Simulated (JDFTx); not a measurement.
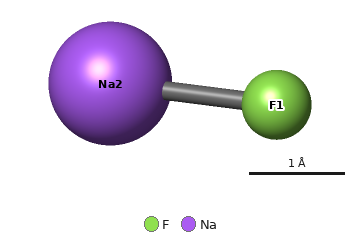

The structure (ball-and-stick view of the molecule without its box, seen at a tilt; atoms are numbered from 1 in the order of the input). An atom can appear more than once, as a periodic image.

**Run report: NaF, solvation calculation**

- system: NaF (2 atoms in the cell)
- method: Kohn-Sham DFT of a periodic cell, BLYP, PseudoDojo-SR-PBE-0.5-standard, no spin polarisation (JDFTx 1.7.0 (patched build))

Input
```
lattice \
   20.7869873709     0.0000000000     0.0000000000 \
    0.0000000000    18.8972612463     0.0000000000 \
    0.0000000000     0.0000000000    18.8972612463
coords-type Cartesian
ion F      8.8706579068     9.9989188706     8.7107870578 1
ion Na    11.9654624189     8.9777108729    10.3149755650 1

ion-species pseudo/F.upf
ion-species pseudo/Na.upf
elec-cutoff 44
elec-ex-corr gga-x-b88 gga-c-lyp
kpoint-folding 1 1 1
elec-n-bands 8
electronic-minimize nIterations 100 energyDiffThreshold 1e-06
fluid LinearPCM
pcm-variant SCCS_g09beta
fluid-solvent H2O
fluid-minimize nIterations 200 knormThreshold 1e-10
initial-state vacuum.$VAR
core-overlap-check none
forces-output-coords Cartesian

dump-name fluid.$VAR
dump End Ecomponents EigStats BandEigs Kpoints Forces ElecDensity Dtot KEdensity
```

Machine: 1 thread of Arm Neoverse V2, 24 GiB of memory available, shared host.

Command:
```bash
jdftx -c 1 -i fluid.in -o fluid.out
```

Output
```
*************** JDFTx 1.7.0 (patched build) ***************

Input parsed successfully to the following command list (including defaults):
[... the input with its defaults ...]

---------- Setting up symmetries ----------

Found 16 point-group symmetries of the bravais lattice
Found 1 space-group symmetries with basis
Applied RMS atom displacement 0 bohrs to make symmetries exact.

---------- Initializing the Grid ----------
R =
[       20.787            0            0  ]
[            0      18.8973            0  ]
[            0            0      18.8973  ]
unit cell volume = 7423.17
G =
[   0.302265          0          0  ]
[          0   0.332492          0  ]
[          0          0   0.332492  ]
Minimum fftbox size, Smin = [  128  116  116  ]
Chosen fftbox size, S = [  128  120  120  ]

---------- Exchange Correlation functional ----------
Initialized LibXC exchange functional 'Becke 88'
Initialized LibXC correlation functional 'Lee, Yang & Parr'

---------- Setting up pseudopotentials ----------
Width of ionic core gaussian charges (only for fluid interactions / plotting) set to 0.267916

Reading pseudopotential file 'pseudo/F.upf':
  'F' pseudopotential, 'PBE' functional
  Generated using ONCVPSP code by D. R. Hamann
  7 valence electrons, 2 orbitals, 5 projectors, 832 radial grid points, with lMax = 2
    2S    l: 0   occupation:  2.0   eigenvalue: -1.098789
    2P    l: 1   occupation:  5.0   eigenvalue: -0.408344
  Core radius for overlap checks: 1.56 bohrs.

Reading pseudopotential file 'pseudo/Na.upf':
  'Na' pseudopotential, 'PBE' functional
  Generated using ONCVPSP code by D. R. Hamann
  9 valence electrons, 3 orbitals, 4 projectors, 1001 radial grid points, with lMax = 1
    2S    l: 0   occupation:  2.0   eigenvalue: -2.085640
    2P    l: 1   occupation:  6.0   eigenvalue: -1.053708
    3S    l: 0   occupation:  1.0   eigenvalue: -0.100838
  Core radius for overlap checks: 1.48 bohrs.

Initialized 2 species with 2 total atoms.

Folded 1 k-points by 1x1x1 to 1 k-points.

---------- Setting up k-points, bands, fillings ----------
No reducable k-points.
Computing the number of bands and number of electrons
Calculating initial fillings.
nElectrons:  16.000000   nBands: 8   nStates: 1

----- Setting up reduced wavefunction bases (one per k-point) -----
average nbasis = 103419.000 , ideal nbasis = 103481.401

---------- Setting up ewald sum ----------
Optimum gaussian width for ewald sums = 6.933218 bohr.
Real space sum over 1331 unit cells with max indices [  5  5  5  ]
Reciprocal space sum over 2197 terms with max indices [  6  6  6  ]

---------- Allocating electronic variables ----------
Reading eigenvalues from 'vacuum.eigenvals'.
Initializing wave functions:  reading from 'vacuum.wfns'
----- createFluidSolver() ----- (Fluid-side solver setup)
   Initializing fluid molecule 'H2O'
     Initializing site 'O'
       Electron density: proportional to exp(-r/0.36935)*erfc((r-0.51523)/0.36823) with norm 6.826
       Charge density: gaussian nuclear width 0.478731 with net site charge 0.826
       Polarizability: cuspless exponential with width 0.32 and norm 3.73
       Hard sphere radius: 2.57003 bohrs
       Positions in reference frame:
         [ +0.000000 +0.000000 +0.000000 ]
     Initializing site 'H'
       Electron density: proportional to exp(-r/0.34641)*erfc((r-0)/0.390882) with norm 0.587
       Charge density: gaussian nuclear width 0.377945 with net site charge -0.413
       Polarizability: cuspless exponential with width 0.39 and norm 3.3
       Positions in reference frame:
         [ +0.000000 -1.441945 +1.122523 ]
         [ +0.000000 +1.441945 +1.122523 ]
     Net charge: 0   dipole magnitude: 0.927204
     Initializing spherical shell mfKernel with radius 2.61727 Bohr
     deltaS corrections:
       site 'O': -7.54299
       site 'H': -6.83917

Correction to mu due to finite nuclear width = -0.000972093
   Cavity determined by rhoMin: 0.0001  rhoMax: 0.0015
   Effective cavity tension: 7.06535e-06 Eh/bohr^2 and pressure: -2.71914e-06 Eh/bohr^3 to account for cavitation and dispersion.

-------- Electronic minimization -----------
	Linear fluid (dielectric constant: 78.4) occupying 0.941294 of unit cell:	Completed after 20 iterations at
ElecMinimize: Iter:   0  Etot: -69.804814693990380  |grad|_K:  1.198e-04  alpha:  1.000e+00
	Linear fluid (dielectric constant: 78.4) occupying 0.947071 of unit cell:	Completed after 29 iterations at
	Linear fluid (dielectric constant: 78.4) occupying 0.943533 of unit cell:	Completed after 15 iterations at
ElecMinimize: Iter:   1  Etot: -69.810101202371627  |grad|_K:  1.088e-04  alpha:  4.252e-01  linmin: -1.410e-02
	Linear fluid (dielectric constant: 78.4) occupying 0.945827 of unit cell:	Completed after 15 iterations at
	Linear fluid (dielectric constant: 78.4) occupying 0.945904 of unit cell:	Completed after 3 iterations at
ElecMinimize: Iter:   2  Etot: -69.814500890003188  |grad|_K:  6.673e-05  alpha:  4.420e-01  linmin: -9.128e-03
	Linear fluid (dielectric constant: 78.4) occupying 0.946624 of unit cell:	Completed after 10 iterations at
	Linear fluid (dielectric constant: 78.4) occupying 0.946678 of unit cell:	Completed after 0 iterations at
ElecMinimize: Iter:   3  Etot: -69.816282357006884  |grad|_K:  5.576e-05  alpha:  4.787e-01  linmin: -9.470e-03
	Linear fluid (dielectric constant: 78.4) occupying 0.947082 of unit cell:	Completed after 12 iterations at
	Linear fluid (dielectric constant: 78.4) occupying 0.947013 of unit cell:	Completed after 3 iterations at
ElecMinimize: Iter:   4  Etot: -69.817303900788005  |grad|_K:  3.653e-05  alpha:  3.936e-01  linmin: -3.195e-03
	Linear fluid (dielectric constant: 78.4) occupying 0.946840 of unit cell:	Completed after 10 iterations at
	Linear fluid (dielectric constant: 78.4) occupying 0.946846 of unit cell:	Completed after 0 iterations at
ElecMinimize: Iter:   5  Etot: -69.817725471706211  |grad|_K:  2.631e-05  alpha:  3.802e-01  linmin:  1.052e-02
	Linear fluid (dielectric constant: 78.4) occupying 0.946800 of unit cell:	Completed after 5 iterations at
	Linear fluid (dielectric constant: 78.4) occupying 0.946792 of unit cell:	Completed after 0 iterations at
ElecMinimize: Iter:   6  Etot: -69.817969765840644  |grad|_K:  1.938e-05  alpha:  4.318e-01  linmin: -6.284e-03
	Linear fluid (dielectric constant: 78.4) occupying 0.946609 of unit cell:	Completed after 5 iterations at
	Linear fluid (dielectric constant: 78.4) occupying 0.946620 of unit cell:	Completed after 0 iterations at
ElecMinimize: Iter:   7  Etot: -69.818096555566939  |grad|_K:  1.472e-05  alpha:  4.058e-01  linmin: -1.429e-02
	Linear fluid (dielectric constant: 78.4) occupying 0.946556 of unit cell:	Completed after 2 iterations at
	Linear fluid (dielectric constant: 78.4) occupying 0.946551 of unit cell:	Completed after 0 iterations at
ElecMinimize: Iter:   8  Etot: -69.818175852257880  |grad|_K:  1.172e-05  alpha:  4.325e-01  linmin: -1.874e-02
	Linear fluid (dielectric constant: 78.4) occupying 0.946584 of unit cell:	Completed after 3 iterations at
	Linear fluid (dielectric constant: 78.4) occupying 0.946581 of unit cell:	Completed after 0 iterations at
ElecMinimize: Iter:   9  Etot: -69.818220506963456  |grad|_K:  8.550e-06  alpha:  3.877e-01  linmin: -1.747e-02
	Linear fluid (dielectric constant: 78.4) occupying 0.946541 of unit cell:	Completed after 1 iterations at
	Linear fluid (dielectric constant: 78.4) occupying 0.946539 of unit cell:	Completed after 0 iterations at
ElecMinimize: Iter:  10  Etot: -69.818246034807032  |grad|_K:  6.374e-06  alpha:  4.104e-01  linmin: -2.442e-02
	Linear fluid (dielectric constant: 78.4) occupying 0.946533 of unit cell:	Completed after 2 iterations at
	Linear fluid (dielectric constant: 78.4) occupying 0.946535 of unit cell:	Completed after 1 iterations at
ElecMinimize: Iter:  11  Etot: -69.818253764139087  |grad|_K:  4.723e-06  alpha:  2.968e-01  linmin: -8.626e-02
	Linear fluid (dielectric constant: 78.4) occupying 0.946522 of unit cell:	Completed after 0 iterations at
	Linear fluid (dielectric constant: 78.4) occupying 0.946518 of unit cell:	Completed after 0 iterations at
ElecMinimize: Iter:  12  Etot: -69.818262022842603  |grad|_K:  4.507e-06  alpha:  3.983e-01  linmin:  3.475e-04
	Linear fluid (dielectric constant: 78.4) occupying 0.946484 of unit cell:	Completed after 3 iterations at
	Linear fluid (dielectric constant: 78.4) occupying 0.946500 of unit cell:	Completed after 0 iterations at
ElecMinimize: Iter:  13  Etot: -69.818264082955665  |grad|_K:  4.500e-06  alpha:  2.109e-01  linmin:  6.809e-03
	Linear fluid (dielectric constant: 78.4) occupying 0.946487 of unit cell:	Completed after 0 iterations at
	Linear fluid (dielectric constant: 78.4) occupying 0.946487 of unit cell:	Completed after 0 iterations at
ElecMinimize: Iter:  14  Etot: -69.818267482855532  |grad|_K:  3.498e-06  alpha:  2.065e-01  linmin:  8.890e-05
	Linear fluid (dielectric constant: 78.4) occupying 0.946481 of unit cell:	Completed after 1 iterations at
	Linear fluid (dielectric constant: 78.4) occupying 0.946483 of unit cell:	Completed after 0 iterations at
ElecMinimize: Iter:  15  Etot: -69.818268520916632  |grad|_K:  2.845e-06  alpha:  1.423e-01  linmin: -9.888e-02
	Linear fluid (dielectric constant: 78.4) occupying 0.946483 of unit cell:	Completed after 0 iterations at
	Linear fluid (dielectric constant: 78.4) occupying 0.946483 of unit cell:	Completed after 0 iterations at
ElecMinimize: Iter:  16  Etot: -69.818270331130662  |grad|_K:  2.315e-06  alpha:  2.248e-01  linmin:  2.078e-04
	Linear fluid (dielectric constant: 78.4) occupying 0.946481 of unit cell:	Completed after 0 iterations at
	Linear fluid (dielectric constant: 78.4) occupying 0.946480 of unit cell:	Completed after 0 iterations at
ElecMinimize: Iter:  17  Etot: -69.818271656524729  |grad|_K:  2.470e-06  alpha:  2.993e-01  linmin:  9.050e-04
	Linear fluid (dielectric constant: 78.4) occupying 0.946469 of unit cell:	Completed after 3 iterations at
	Linear fluid (dielectric constant: 78.4) occupying 0.946477 of unit cell:	Completed after 0 iterations at
ElecMinimize: 	Step increased Etot by 4.340391e-07, reducing alpha to 8.508595e-03.
	Linear fluid (dielectric constant: 78.4) occupying 0.946480 of unit cell:	Completed after 0 iterations at
ElecMinimize: 	Step increased Etot by 5.487616e-07, reducing alpha to 8.508595e-04.
	Linear fluid (dielectric constant: 78.4) occupying 0.946480 of unit cell:	Completed after 0 iterations at
ElecMinimize: 	Step increased Etot by 5.422169e-07, reducing alpha to 8.508595e-05.
ElecMinimize: 	Step failed to reduce Etot after 3 attempts. Quitting step.
ElecMinimize: 	Undoing step.
	Linear fluid (dielectric constant: 78.4) occupying 0.946480 of unit cell:	Completed after 0 iterations at
ElecMinimize: 	Step failed: resetting search direction.
ElecMinimize: Iter:  18  Etot: -69.818271114368628  |grad|_K:  3.315e-06  alpha:  8.509e-05
	Linear fluid (dielectric constant: 78.4) occupying 0.946488 of unit cell:	Completed after 2 iterations at
	Linear fluid (dielectric constant: 78.4) occupying 0.946485 of unit cell:	Completed after 0 iterations at
ElecMinimize: Iter:  19  Etot: -69.818271991183309  |grad|_K:  1.739e-06  alpha:  1.715e-01  linmin: -1.313e-01
	Linear fluid (dielectric constant: 78.4) occupying 0.946489 of unit cell:	Completed after 0 iterations at
	Linear fluid (dielectric constant: 78.4) occupying 0.946495 of unit cell:	Completed after 0 iterations at
ElecMinimize: Iter:  20  Etot: -69.818272344997069  |grad|_K:  1.603e-06  alpha:  4.120e-01  linmin:  1.580e-01
ElecMinimize: Converged (|Delta Etot|<1.000000e-06 for 2 iters).
Setting wave functions to eigenvectors of Hamiltonian
WARNING: the partial cores' own exchange and correlation, taken off the total, pulls at atoms by up to 1.6e-03 Eh/a0
   and adds 0.003 GPa to the pressure: cores overlap, or the grid is coarse for them. See exc-core.

# Ionic positions in cartesian coordinates:
ion F   8.870657906800000   9.998918870600001   8.710787057799999 1
ion Na  11.965462418900001   8.977710872899999  10.314975564999999 1

# Forces in Cartesian coordinates:
force F  -0.028363711591807   0.008855045482431  -0.013437354642873 1
force Na   0.026057898656063  -0.008707482324351   0.013678828144254 1

# Energy components:
   A_diel =       -0.0782825804326333
   Eewald =       -1.0208730172765990
       EH =       58.9621292340818783
     Eloc =     -142.5052817691685334
      Enl =      -17.4660557509439442
      Exc =      -12.4480222955590527
 Exc_core =        0.6219298299086966
       KE =       44.1161840043931264
-------------------------------------
     Etot =      -69.8182723449970695

IonicMinimize: Iter:   0  Etot: -69.818272344997069  |grad|_K:  1.827e-02
IonicMinimize: None of the convergence criteria satisfied after 0 iterations.

#--- Lowdin population analysis ---
# oxidation-state F -0.867
# oxidation-state Na +0.953

Dumping 'fluid.eigStats' ...
	eMin: -1.947965 at state 0 ( [ +0.000000 +0.000000 +0.000000 ] spin 0 )
	HOMO: -0.193012 at state 0 ( [ +0.000000 +0.000000 +0.000000 ] spin 0 )
	mu  : unavailable
	LUMO: unavailable
	eMax: -0.193012 at state 0 ( [ +0.000000 +0.000000 +0.000000 ] spin 0 )
	HOMO-LUMO gap: unavailable
	Optical gap  : unavailable
Done!
```

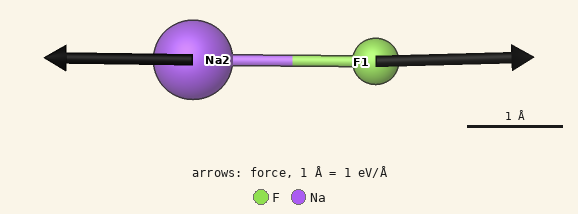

Forces on the atoms as black arrows (ball-and-stick view of the molecule without its box, seen at a tilt; atoms are numbered from 1 in the order of the input). The largest act on F1 (1.68 eV/Å); Na2 (1.58 eV/Å). The geometry is not a stationary point of this energy.

Key numbers

| quantity | value |
| --- | --- |
| outcome | converged |
| electrons treated | 16 |
| free energy | −1899.8520 eV |
| largest force (length of the vector) | 1.677 eV/Å |
| wall time | 2 min |
| peak memory | 0.64 GiB |

Remarks

Notes on the run: WARNING: the partial cores' own exchange and correlation, taken off the total, pulls at atoms by up to 1.6e-03 Eh/a0. Points of doubt noted for this run: forces on coarse density grid.
